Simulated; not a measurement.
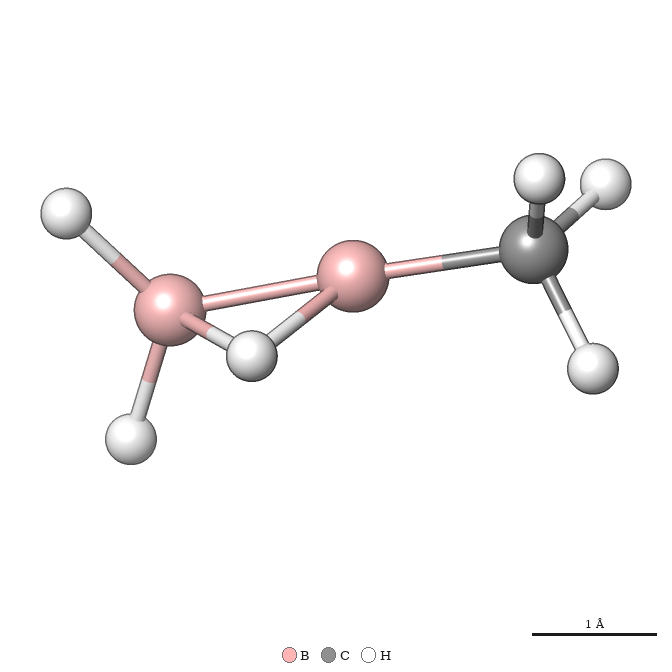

A ball-and-stick model of a molecule. Every bond is drawn as one stick, whatever its order.

The computed structure is the end point of a PBE0-D4/def2-TZVP optimisation. No frequency run is at hand to confirm it as a minimum.

Q: Count the atoms of each element.

A: CH₆B₂, 9 atoms: 1 carbon, 6 hydrogen and 2 boron.

Q: How many bonds of each kind are drawn?

A: 4 B–H, 3 C–H, 1 B–B, 1 C–B. Sticks follow a distance rule.

Q: Which point group does it belong to?

A: Cs.

Run time: a run of the PBE0-D4/def2-TZVP calculation behind this (9 atoms in its input) needed 8 s of wall time on 2 threads of Intel Xeon 6975P-C. The host was shared with other jobs. The program was a development build.
